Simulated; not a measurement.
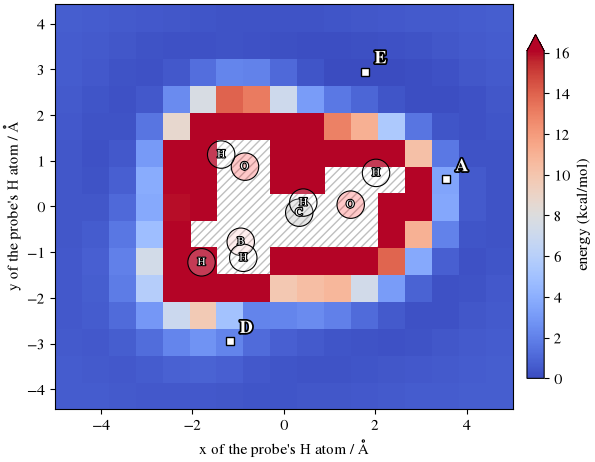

CH₅BO₂ (SMILES BC(O)O) with the probe H. 
- The probe is moved over the molecule's main plane.
- The first coordinate is: x of the probe's H atom; the second: y of the probe's H atom.
- Nothing is relaxed (molecule and probe rigid).
- The scan uses a 17 × 15 grid. At 22 points there is no value (left out of the scan, as a rule where atoms come close).
- Points are written as (first, second).
- All energies are given in kcal/mol relative to the lowest grid point.
- Energies and slopes of some neighbouring points disagree (a jump in structure or state, or too coarse a mesh).
- Level of theory: UKS PBE-D4/def2-SVP.

The picture shows one coloured cell a grid point, labelled circles for the molecule's atoms, projected on the plane, one colour for all values above the top of the scale, hatched blanks where no value was computed, lettered points.

Rank the lettered points by energy, lowest first.

Answer. E (0.0 kcal/mol), D (2.1 kcal/mol), A (3.5 kcal/mol).

Time and hardware: the run behind this (10 atoms in its input) took 9.7 min of wall time on one thread of Intel Xeon 6975P-C (Granite Rapids). Launch command: `dft run input.yaml --threads 1 --pin off --max-ram 2560MiB --backend cpu --events-out ev --progress --plain --runs-dir out`. The host was shared, and the program was a development build.
